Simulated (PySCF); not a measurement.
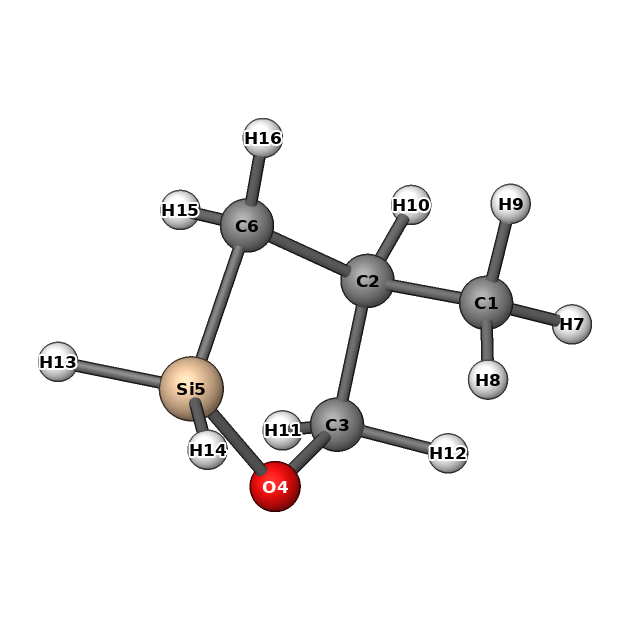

The questions are on isotropic NMR shieldings of the H atoms. Geometry: a frame of a GFN2-xTB molecular-dynamics simulation, not a minimum. Method: GIAO PBE0/pcSseg-1 NMR shielding, non-relativistic, gas phase (PySCF 2.14.0).

Which H atom is the most shielded (lowest chemical shift)?

Answer. H15 (30.76 ppm).

Which H atom is the least shielded (highest chemical shift)?

Answer. H12 (25.41 ppm).

How wide is the range of H shifts?

Answer. 5.35 ppm.

Give the isotropic NMR shieldings of the H atoms atom by atom.

| atom | σ (ppm) |
| --- | --- |
| H7 | 29.62 |
| H8 | 30.75 |
| H9 | 28.93 |
| H10 | 27.47 |
| H11 | 27.80 |
| H12 | 25.41 |
| H13 | 25.58 |
| H14 | 26.82 |
| H15 | 30.76 |
| H16 | 30.12 |

Time and hardware: the PBE0/pcSseg-1 NMR shielding run behind this (16 atoms in its input) took 46 s of wall time on one thread (processor not recorded).
